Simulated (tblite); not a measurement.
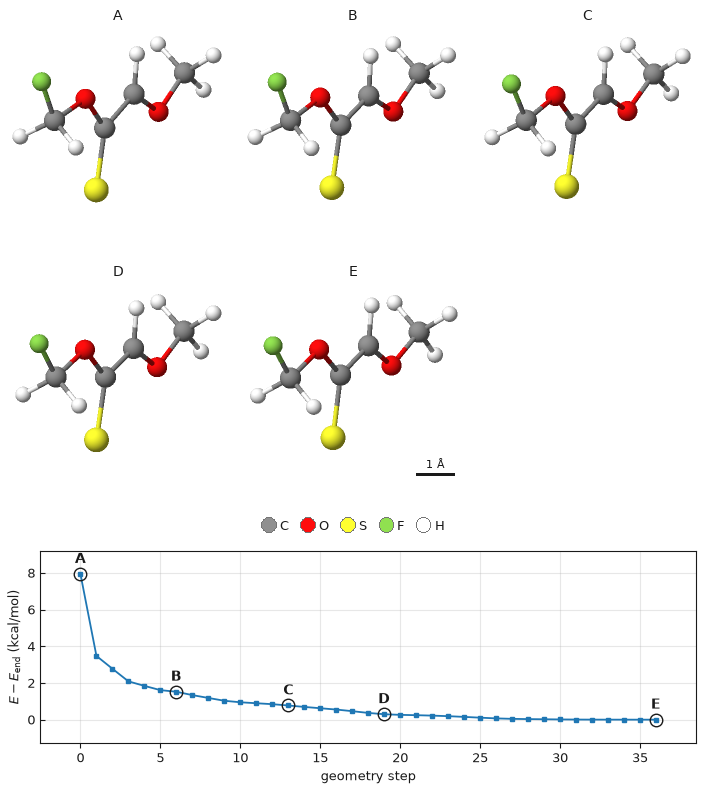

Frames of a relaxation of C4H6FO2S (multiplicity 2), marked on the history of the run. The picture is a ball-and-stick view, seen from a free direction.

Theory: GFN2-xTB geometry optimisation, gas phase (tblite 0.8.0). 

**Describe the path.**

After 36 geometry steps the energy has fallen by 7.94 kcal/mol. The largest move after the best rigid fit is that of an H atom, 0.26 Å. By element the largest moves are H 0.26 Å, C 0.24 Å, F 0.24 Å, S 0.22 Å, O 0.17 Å. Near-neighbour distances that change, for instance: C–C 1.464 → 1.377 Å, C–O 1.383 → 1.330 Å, C–O 1.438 → 1.395 Å, C–S 1.660 → 1.683 Å. Among the angles between lasting bonds that change: C–C–O 106.2° → 114.8°, C–C–S 129.1° → 123.1°, C–O–C 112.0° → 116.8°. The run took 0.23 s on 1 thread of Arm Neoverse V1, with other jobs on the host. From step 0 to 6: a C atom moves most (0.08 Å), energy −6.42 kcal/mol. From step 6 to 13: H atoms move most (0.09 Å), energy −0.75 kcal/mol. From step 13 to 19: the F atom moves most (0.13 Å), energy −0.48 kcal/mol. From step 19 to 36: an H atom moves most (0.10 Å), energy −0.30 kcal/mol.

| step | E − E(0), kcal/mol |
| --- | --- |
| 0 | 0.00 |
| 1 | -4.46 |
| 2 | -5.16 |
| 3 | -5.85 |
| 4 | -6.10 |
| 5 | -6.33 |
| 6 | -6.42 |
| 7 | -6.60 |
| 8 | -6.75 |
| 9 | -6.91 |
| 10 | -6.99 |
| 11 | -7.04 |
| 13 | -7.17 |
| 14 | -7.24 |
| 15 | -7.32 |
| 17 | -7.48 |
| 18 | -7.57 |
| 20 | -7.68 |
| 21 | -7.69 |
| 22 | -7.72 |
| 24 | -7.79 |
| 25 | -7.83 |
| 26 | -7.87 |
| 28 | -7.91 |
| 29 | -7.92 |
| 31 | -7.93 |
| 32 | -7.94 |
| 33 | -7.94 |
| 35 | -7.94 |
| 36 | -7.94 |
